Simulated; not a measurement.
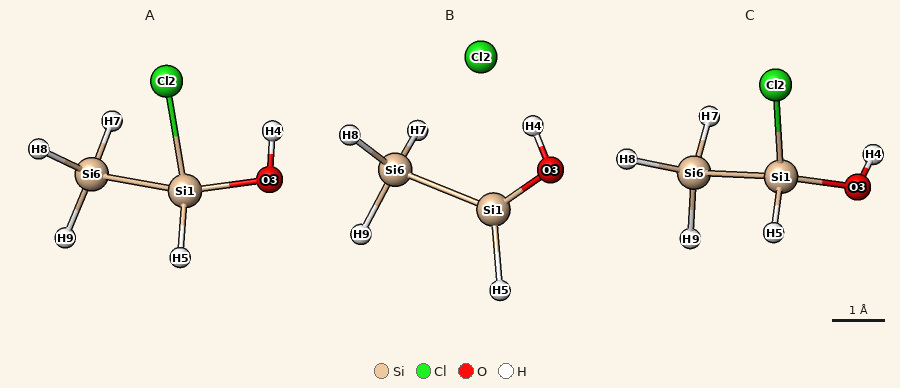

3 geometries from one relaxation of Si₂H₅OCl (started from a transition state, displaced along its imaginary mode), in shuffled order. A ball-and-stick model, seen at a tilt.

Method: RKS PBE0-D4/def2-TZVP. Set-up: force threshold 0.005 eV/Å; at most 200 steps.

**Put them in the order of the run, from the start to the converged end.**

B, A, C. They are steps 0, 14, 30, at +306.3 kJ/mol, +98.1 kJ/mol relative to the last. The energy falls by 306.3 kJ/mol in 26 accepted moves (30 points after the start). The largest force component goes from 4.2 to 0.0042 eV/Å. The line search rejected the trial steps at points 4, 19, 23, 27 of the run, counted from 0. The largest move after the best rigid fit is that of H4, 1.75 Å. By element the largest moves are H 1.75 Å, Cl 1.63 Å, O 0.94 Å, Si 0.83 Å. Among the contacts that change: Cl2–H4 1.811 → 3.299 Å, Si1–Cl2 2.985 → 2.067 Å, Cl2–Si6 2.936 → 3.529 Å, Si1–H4 1.913 → 2.257 Å. New bonds form, among them: Si1–Cl2 (2.99 → 2.07 Å). Bond angles that change, for instance: Si1–O3–H4 100.1° → 118.2°, O3–Si1–Si6 129.7° → 113.1°, H7–Si6–H8 118.1° → 109.3°.

Cost: the PBE0-D4/def2-TZVP run behind this (9 atoms in its input) took 3.4 min (wall time) on 4 threads of Intel Xeon at 2.5 GHz. Command: `dft run in.yaml --threads 4 --pin off --events-out ev --progress --plain --max-ram 9574MiB`. The host was shared, so the time is rough. The program was a development build.
